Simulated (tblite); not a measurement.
Energy and gradient calculation, with input and output: BCl2F

- system: BCl2F, multiplicity 3
- method: IPEA1-xTB, U-SCC (tblite 0.8.0)

The geometry is that of the parent species in another charge or spin state. The geometry comes from this level: PBE0-D4/def2-TZVP.

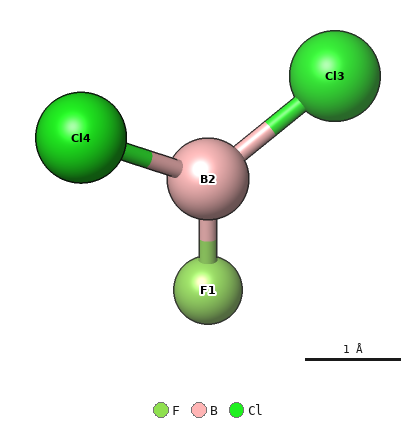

**Figure 1.** The input geometry (ball-and-stick view, seen at a tilt; atoms are numbered from 1 in the order of the input). Bond lengths as drawn: B–Cl 1.74 Å and B–F 1.31 Å.

### Key numbers

| quantity | value |
| --- | --- |
| outcome | converged |
| total energy | −15.612566 hartree |
| basis functions | 28 |
| largest force | 2.855 eV/Å |
| dipole moment | 1.22 D |
| hardware | 1 thread of Arm Neoverse N1, 98 GiB of memory available, shared host |
| peak memory | 0.069 GiB |

### The input (calc.py)
```python
# IPEA1-xTB energy and gradient
import json
import numpy as np
from tblite.interface import Calculator

symbols = ["F", "B", "Cl", "Cl"]
numbers = np.array([9, 5, 17, 17])
positions = np.array([  # bohr
    [0.216128, -2.202136, -1.476235],
    [0.014948, -0.152331, -0.102121],
    [-2.928206, 0.706342, 1.079827],
    [2.697131, 1.648106, 0.498529],
])

calculator = Calculator("IPEA1-xTB", numbers, positions, charge=0, uhf=2)
calculator.set("verbosity", 0)
calculator.set("accuracy", 0.1)
calculator.add("spin-polarization", 1.0)
result = calculator.singlepoint()

print(f"total energy: {result.get('energy') * 2625.4996:.8f} kJ/mol")
eps = np.atleast_2d(result.get("orbital-energies")) * 27.211386
occ = np.atleast_2d(result.get("orbital-occupations"))
filled = occ.sum(axis=0) if eps.shape[0] == 1 else occ[0]
homo = np.nonzero(filled > 0.5)[0].max()
print(f"HOMO {eps[0, homo]:.4f} eV")
if homo + 1 < eps.shape[1]:
    print(f"LUMO {eps[0, homo + 1]:.4f} eV, gap {eps[0, homo + 1] - eps[0, homo]:.4f} eV")
mu = result.get("dipole") * 2.541746
print(f"|mu|: {np.linalg.norm(mu):.4f} D, components " + " ".join(f"{c:.4f}" for c in mu))
q = result.get("charges")
g = result.get("gradient")
print("atom     charge      dE/dx        dE/dy        dE/dz   (Eh/bohr)")
for i, s in enumerate(symbols):
    print(f"{s:<2}{i + 1:<3} {q[i]:9.4f} {g[i, 0]:12.7f} {g[i, 1]:12.7f} {g[i, 2]:12.7f}")
print(f"gradient norm {np.linalg.norm(g):.6f} Eh/bohr")
out = {k: np.asarray(result.get(k)).tolist() for k in ("energy", "gradient", "charges", "dipole", "orbital-energies", "orbital-occupations")}
out.update(symbols=symbols, positions=(positions * 0.529177210903).tolist())
json.dump(out, open("results.json", "w"))
```

Launch command:
```bash
python calc.py
```

### The program's output
```
total energy: -40990.78515275 kJ/mol
HOMO -6.7100 eV
LUMO -6.1800 eV, gap 0.5300 eV
|mu|: 1.2212 D, components -0.0992 1.0110 0.6778
atom     charge      dE/dx        dE/dy        dE/dz   (Eh/bohr)
F 1     -0.1661   -0.0044433    0.0452759    0.0303505
B 2      0.0142    0.0045114   -0.0459626   -0.0308100
Cl3      0.0759   -0.0223706   -0.0033958    0.0025381
Cl4      0.0759    0.0223025    0.0040825   -0.0020786
gradient norm 0.084320 Eh/bohr
```

Timing: the tblite run behind this (4 atoms in its input) took 0.22 s of wall time on one thread of Arm Neoverse N1. The machine was shared with other jobs, which can slow a run.
